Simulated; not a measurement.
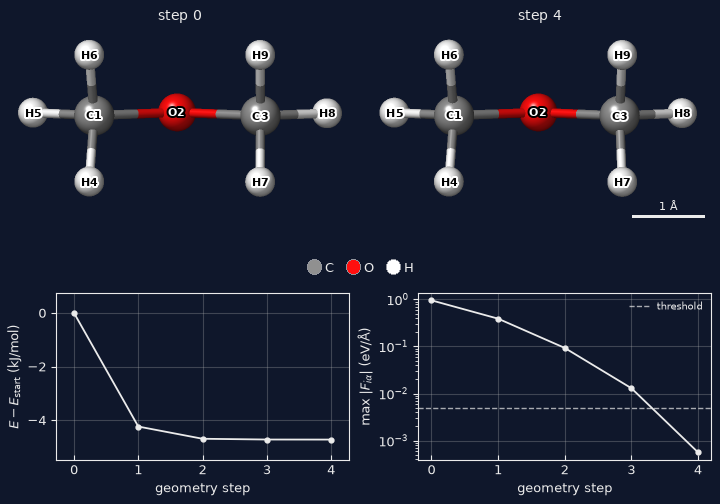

First and last geometry of a relaxation of C₂H₆O, with the history of the run. Style: ball-and-stick. Shown face on.

Level of theory: RKS PBE0-D4/def2-TZVP.

Input file:
```yaml
crystal:
  periodic: [false, false, false]
  atoms:
    - {symbol: C, position_ang: [-0.242361, -1.033434, 1.100780]}
    - {symbol: O, position_ang: [-0.341858, -0.688936, -0.236607]}
    - {symbol: C, position_ang: [0.171592, 0.611032, -0.496654]}
    - {symbol: H, position_ang: [0.805108, -1.033602, 1.450862]}
    - {symbol: H, position_ang: [-0.652913, -2.039858, 1.233210]}
    - {symbol: H, position_ang: [-0.803622, -0.338030, 1.749746]}
    - {symbol: H, position_ang: [1.230861, 0.655589, -0.192692]}
    - {symbol: H, position_ang: [0.086510, 0.878075, -1.581047]}
    - {symbol: H, position_ang: [-0.380872, 1.351793, 0.105419]}
basis:
  gaussian: {orbitals: def2-TZVP}
hamiltonian: {xc: pbe0, dispersion: d4}
relax: {f_tol: 0.005, max_steps: 200}
```

Command:
```bash
dft run in.yaml --threads 4 --pin off --events-out ev --progress --plain --max-ram 9574MiB
```

Read the history and describe the run.

It converged. The largest move after the best rigid fit is that of H8, 0.072 Å. Largest moves by element: H 0.072 Å, O 0.022 Å, C 0.019 Å. Among the contacts that change: C3–H8 1.120 → 1.090 Å, O2–C3 1.422 → 1.399 Å, C1–O2 1.385 → 1.399 Å, C1–H4 1.104 → 1.100 Å. Among the angles between lasting bonds that change: O2–C3–H8 111.6° → 107.7°, O2–C3–H7 109.5° → 111.6°. The energy falls by 4.72 kJ/mol in 4 geometry steps. Largest force component: 0.95 eV/Å at the start, 0.00057 eV/Å at the end. Cost: 8 s on 4 threads of Arm Neoverse V1, on a shared host.
